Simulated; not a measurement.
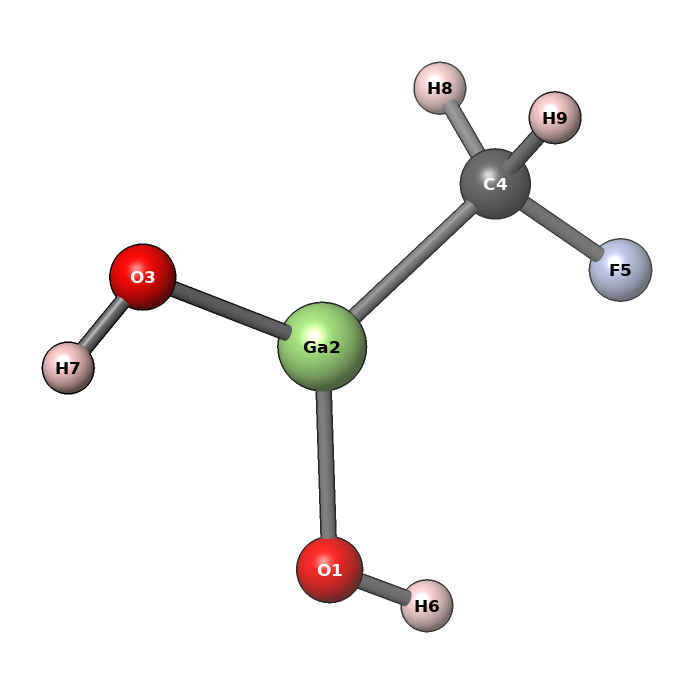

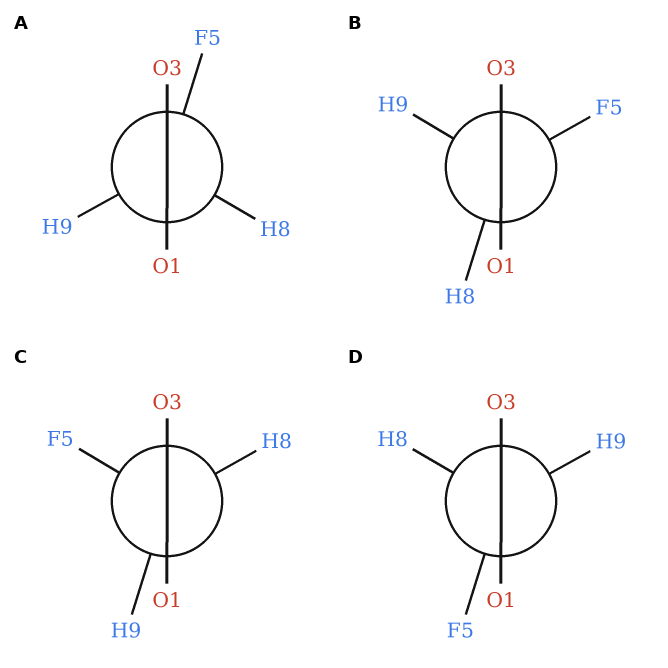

Depth is shown by fading: the farther an atom, the more it takes the colour of the background. Bonds that would overlap in a projection are set slightly apart. Computed geometry: PBE0-D4/def2-TZVP optimisation. No frequency run is at hand to confirm it as a minimum.

Question: Which Newman projection shows the view along Ga2–C4, with Ga2 in front?

Answer: D. The torsion angle O1–Ga2–C4–F5 is 1°, synperiplanar (eclipsed).

The PBE0-D4/def2-TZVP relaxation behind this (9 atoms in its input) took 20 s (wall time) on 4 threads of Arm Neoverse V2. The host was shared, and the program was a development build.
